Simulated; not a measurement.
```sh
dft run in.yaml --threads 2 --pin off --events-out ev --progress --plain --max-ram 4352MiB
```

```yaml
crystal:
  periodic: [false, false, false]
  atoms:
    - {symbol: C, position_ang: [-0.668556, 2.450198, -0.418296]}
    - {symbol: Si, position_ang: [-0.229709, 0.842144, -0.143690]}
    - {symbol: C, position_ang: [0.197538, -0.726668, 0.123848]}
    - {symbol: Si, position_ang: [0.632389, -2.317841, 0.395584]}
    - {symbol: H, position_ang: [-0.126788, 3.061317, -1.127818]}
    - {symbol: H, position_ang: [-1.498737, 2.898536, 0.111176]}
    - {symbol: H, position_ang: [1.756122, -2.995526, -0.290839]}
    - {symbol: H, position_ang: [-0.062260, -3.212159, 1.350044]}
basis:
  gaussian: {orbitals: def2-TZVPP}
correlation: {method: ccsd_t}
```

Work out the structure from the coordinates.

Formula C₂H₄Si₂. SMILES: `C=[Si]=C=[SiH2]`. It has no ring. Among its groups: Si–H bond. All atoms lie on one plane. Coordination: 1 C trigonal planar; 1 Si linear; 1 C linear; 1 Si trigonal planar.

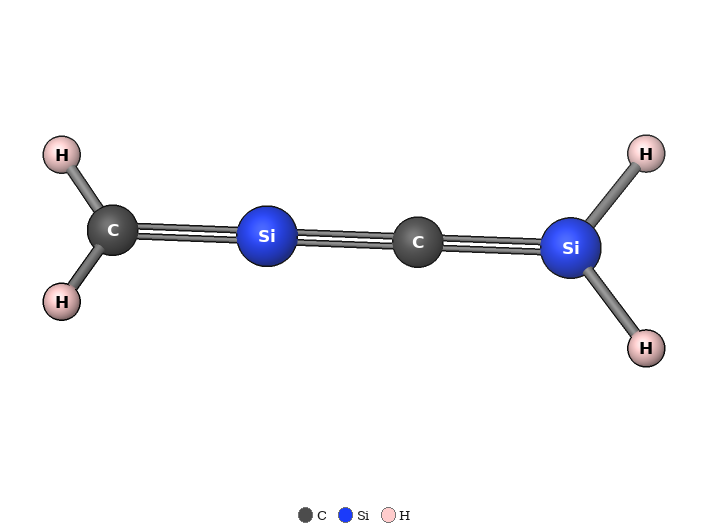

Timing: the CCSD(T)/def2-TZVPP run behind this (8 atoms in its input) needed 55 s (wall time) on 2 threads of Arm Neoverse V2. The host was shared, and the program was a development build.
